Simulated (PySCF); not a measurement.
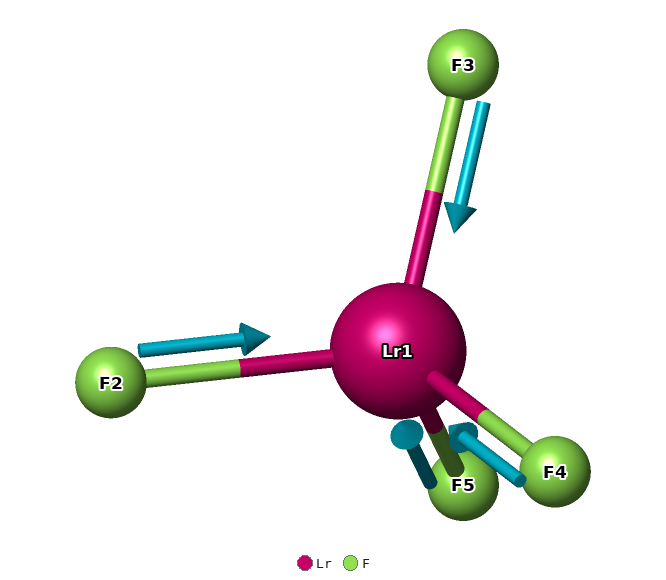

The arrows show one normal mode. The species has charge −1 and is a spin singlet. Harmonic vibrations computed with RKS-based PBE, Lr Stuttgart RSC 1997 with ECP60, F def2-SVP; scalar-relativistic core potentials; density fitting (PySCF 2.14.0) at a stationary point of the same level.

What kind of motion is it?

Mostly in-phase stretching of 4 Lr–F bonds.

At what wavenumber does it lie?

522 cm⁻¹, symmetry a1 in Td, infrared intensity 0.0 km/mol; it is mode 9 of 9 counted from the lowest.

The search tried a few shapes and spins; others may lie lower.

Run time: the PySCF run behind this (5 atoms in its input) took 39 s on 4 threads of Arm Neoverse V1. The host was shared with other jobs.
